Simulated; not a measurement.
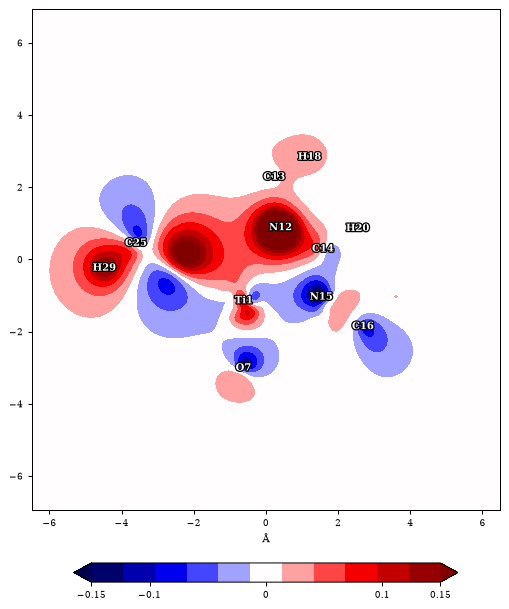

Figure. C$_{8}$H$_{20}$N$_{4}$O$_{2}$Ti (charge −1, doublet). The HOMO−1 (α) on the plane of atoms Ti1, C14 and N15 (values in Å⁻³ᐟ²; the overall sign is arbitrary).

Geometry: PBE-D4/def2-SVP; the highest occupied orbital lies above zero, a sign that basis and functional describe the outermost electron poorly.

Theory: UKS PBE0-D4/def2-TZVP.

```tsv
atom	x (Å)	y (Å)	z (Å)
Ti	0.6700	-0.1969	0.2807
O	0.4297	-0.4827	2.1652
C	-0.4507	0.1614	3.0078
H	-0.1249	1.2038	3.2847
H	-0.5783	-0.3838	3.9854
H	-1.4790	0.2729	2.5684
O	2.4940	0.2635	0.3760
C	3.1758	0.8441	1.4253
H	2.7497	0.5498	2.4206
H	3.1658	1.9693	1.3906
H	4.2619	0.5527	1.4306
N	-1.5237	0.2703	-0.0554
C	-2.7704	-0.2790	-0.4673
C	-1.2069	1.5393	-0.2837
N	0.0686	1.8387	-0.0464
C	0.6044	3.1465	-0.2360
H	-2.6538	-0.9851	-1.3320
H	-3.5113	0.4995	-0.7893
H	-3.2518	-0.8756	0.3444
H	-1.9393	2.2920	-0.6916
H	0.9047	3.6335	0.7259
H	-0.1166	3.8416	-0.7386
H	1.5279	3.1143	-0.8598
N	0.2971	-2.2442	-0.2566
C	-0.1035	-3.4918	0.3087
C	0.0975	-1.9391	-1.5389
N	0.4852	-0.7292	-1.9119
C	0.0671	-0.1777	-3.1587
H	0.7639	-4.1599	0.5447
H	-0.7860	-4.0769	-0.3610
H	-0.6333	-3.3270	1.2742
H	-0.4595	-2.6332	-2.2336
H	-0.7018	0.6249	-3.0182
H	-0.3856	-0.9385	-3.8480
H	0.9130	0.3025	-3.7061
```

Question: What is the character of this orbital?

Answer: Its weight (Hirshfeld) is mainly on N12 (about 20 %), N15 (about 20 %), N27 (about 10 %) and N24 (about 10 %). Its energy is −1.83 eV.

The PBE0-D4/def2-TZVP single point behind this (35 atoms in its input) took 4.9 s of wall time on one NVIDIA H100 GPU, with 2 threads of AMD EPYC 7R13. Command: `dft run in.yaml --threads 2 --pin off --events-out ev --progress --plain --max-ram 31744MiB --backend cuda --devices 0, --max-vram 18GiB`. The host and GPU were shared with other jobs. The program was a development build.
